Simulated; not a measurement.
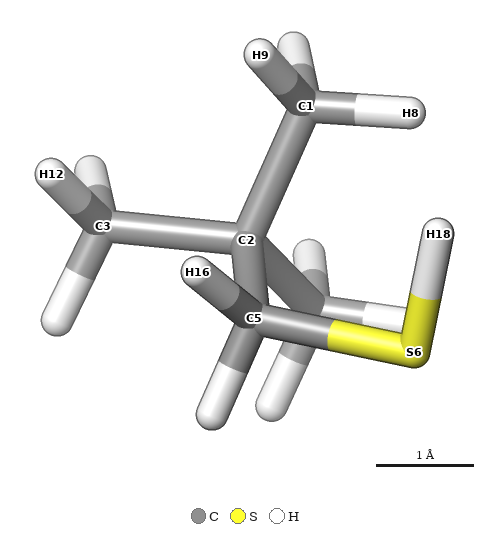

*The structure (stick view, seen at a tilt; atoms are numbered from 1 in the order of the input).*

**C₅H₁₂S: single-point calculation**

System: C₅H₁₂S (neopentyl mercaptan), SMILES CC(C)(C)CS.
Method: wB97M-V/STO-3G, RKS.

The geometry comes from this level: PBE0-D4/def2-TZVP.

Input:
```yaml
crystal:
  periodic: [false, false, false]
  atoms:
    - symbol: C
      position_ang: [-0.641340, -1.304810, -0.273210]
    - symbol: C
      position_ang: [0.184780, -0.042780, -0.055390]
    - symbol: C
      position_ang: [1.539990, -0.420320, 0.540390]
    - symbol: C
      position_ang: [0.394010, 0.675710, -1.382910]
    - symbol: C
      position_ang: [-0.502560, 0.884460, 0.954430]
    - symbol: S
      position_ang: [-2.147380, 1.510940, 0.521380]
    - symbol: H
      position_ang: [-0.113250, -1.998370, -0.932460]
    - symbol: H
      position_ang: [-1.602360, -1.072140, -0.737440]
    - symbol: H
      position_ang: [-0.831790, -1.822090, 0.672290]
    - symbol: H
      position_ang: [2.152770, 0.467340, 0.721830]
    - symbol: H
      position_ang: [2.091660, -1.073650, -0.140550]
    - symbol: H
      position_ang: [1.422480, -0.949480, 1.490460]
    - symbol: H
      position_ang: [1.018080, 1.564990, -1.254040]
    - symbol: H
      position_ang: [0.891910, 0.018290, -2.100300]
    - symbol: H
      position_ang: [-0.559640, 0.990310, -1.811710]
    - symbol: H
      position_ang: [-0.564710, 0.399610, 1.931530]
    - symbol: H
      position_ang: [0.100350, 1.787370, 1.087330]
    - symbol: H
      position_ang: [-2.832970, 0.384650, 0.768360]
basis:
  gaussian:
    orbitals: STO-3G
total_charge: 0
hamiltonian:
  xc: {name: wB97M-V}
output:
  orbitals: {seedname: orbitals}
```

Machine: 1 thread of Arm Neoverse V2, 24 GiB of memory available, shared host.

Command:
```bash
dft run input.yaml --threads 1 --pin off --max-ram 3480MiB --events-out events.jsonl --progress --plain --runs-dir runs
```

What the program printed:
```
Functional definition: wB97M-V
  name "wB97M-V"
  parameter omega = 0.3/bohr
  parameter cx = 0.15
  parameter cx01 = 1.007
  parameter cx10 = 0.259
  parameter css00 = 0.443
  parameter css04 = -1.437
  parameter css10 = -4.535
  parameter css20 = -3.390
  parameter css43 = 4.278
  parameter cos00 = 1.000
  parameter cos10 = 1.358
  parameter cos20 = 2.924
  parameter cos21 = -8.812
  parameter cos60 = -1.390
  parameter cos61 = 9.142
  parameter b = 6.0
  parameter c = 0.01
  gx(w, u) = 1 - cx + cx01*u + cx10*w
  gss(w, u) = css00 + css04*u^4 + css10*w + css20*w^2 + css43*w^4*u^3
  gos(w, u) = cos00 + cos10*w + (cos20 + cos21*u)*w^2 + (cos60 + cos61*u)*w^6
  exchange = spin_sum(e_x_unif_sr(omega)*gx(b97_w, b97_u_x)) + cx*exact_x_sr(omega) + exact_x_lr(omega)
  correlation = spin_sum(e_c_pw_mod_same_spin*gss(b97_w, b97_u_same))
      + integral(e_c_pw_mod_opposite_spin*gos(b97_w_opposite, b97_u_opposite)) + vv10(b, c)
628 factors; integrals over basis functions are off by at most 3.4e-5 eV
255 factors; integrals over basis functions are off by at most 1.9e-6 eV
mean field evaluation 1: about -16031.8912 eV, gradient 1.4e1 eV
mean field evaluation 2: about -16032.5428 eV, gradient 7.4e0 eV
mean field evaluation 4: about -16032.7043 eV, gradient 2.5e-1 eV
mean field evaluation 8: about -16032.6172 eV, gradient 1.9e-3 eV
mean field -16032.61722998 eV, -589.1878159036 hartree, gradient 4.8e-5 eV, S^2 0.000000; 0 other end points of the search recorded, 0 dependent functions left out
reference -16032.61726264 eV, -589.1878171037 hartree; 29, 29 occupied and 17, 17 virtual orbitals, 628 factors
Total energy: -16032.61726264 eV, -589.1878171037 hartree
```

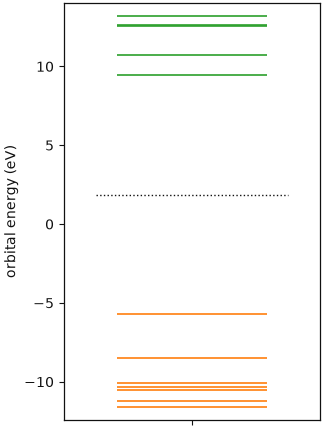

*Orbital energies near the frontier; the dotted line parts filled from empty levels, and levels within 0.02 eV of each other stand side by side.*

Highest filled −5.72 eV, lowest empty 9.43 eV, 15.15 eV apart.

Key numbers:

| quantity | value |
| --- | --- |
| outcome | converged |
| total energy | −589.187817 hartree |
| basis functions | 46 |
| SCF solution under orbital rotations | stable |
| HOMO | −5.72 eV |
| LUMO | 9.43 eV |
| wall time | 14 s |
| peak memory | 0.22 GiB |
